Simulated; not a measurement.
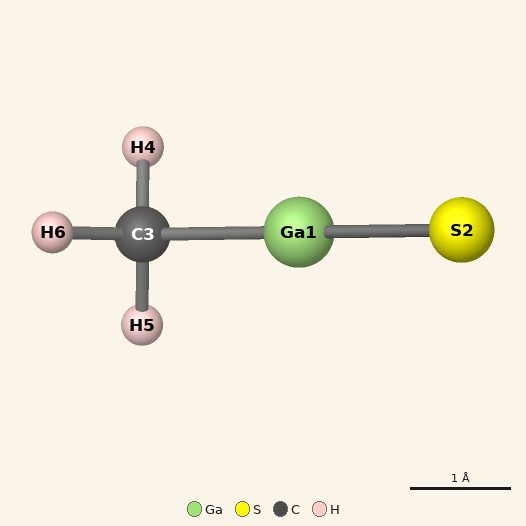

Numbered structure. The geometry was computed by an optimisation with PBE0-D4/def2-TZVP.

Give the bond lengths.

```
  bond  length (Å)
Ga1–S2       2.010
Ga1–C3       1.932
 C3–H4       1.091
 C3–H5       1.091
 C3–H6       1.091
```

The PBE0-D4/def2-TZVP relaxation behind this (6 atoms in its input) took 7 s of wall time on 4 threads (processor not recorded). The program was a development build.
